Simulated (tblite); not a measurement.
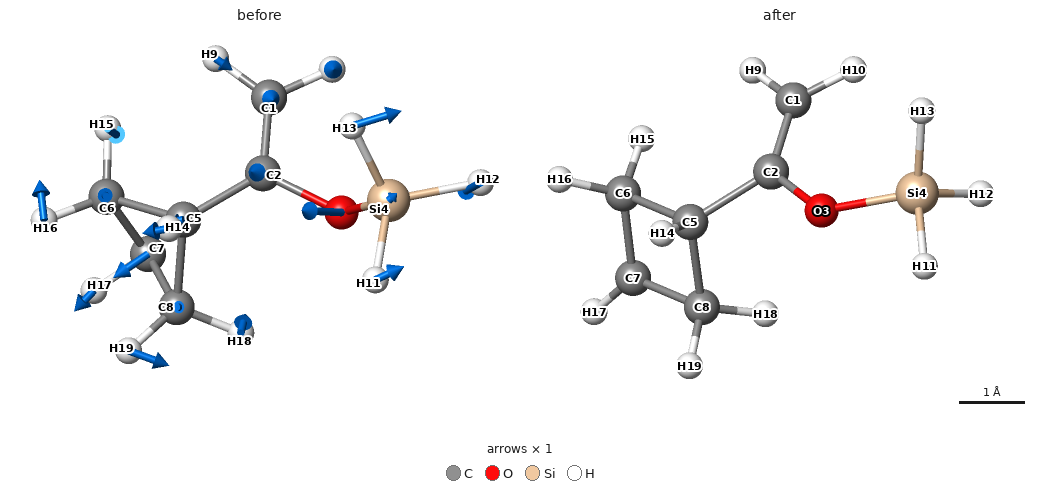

The structure of C₆H₁₁OSi (multiplicity 2) before (left) and after (right) a relaxation, at one scale. The blue arrows give the displacements, at their true length.

The picture is a ball-and-stick view, seen at a tilt.

The calculation used tblite, GFN2-xTB geometry optimisation, gas phase. 

What changed between the two?

The largest move after the best rigid fit is that of O3, 1.19 Å. Largest moves by element: O 1.19 Å, H 0.92 Å, C 0.67 Å, Si 0.18 Å. Some distances before and after: O3–Si4 1.716 → 1.623 Å, C2–O3 1.416 → 1.356 Å, C7–C8 1.539 → 1.481 Å, C7–H17 1.128 → 1.071 Å. Bond angles that change, for instance: C6–C7–H17 106.0° → 132.0°, C8–C7–H17 106.5° → 132.0°, C2–O3–Si4 123.4° → 134.5°. Among other motions, torsion angles change about C2–O3 by about 95°, O3–Si4 by about 80°. Over 170 geometry steps the energy falls by 1.870 eV. The run took 1.9 s on 1 thread of Arm Neoverse N1 (shared host).
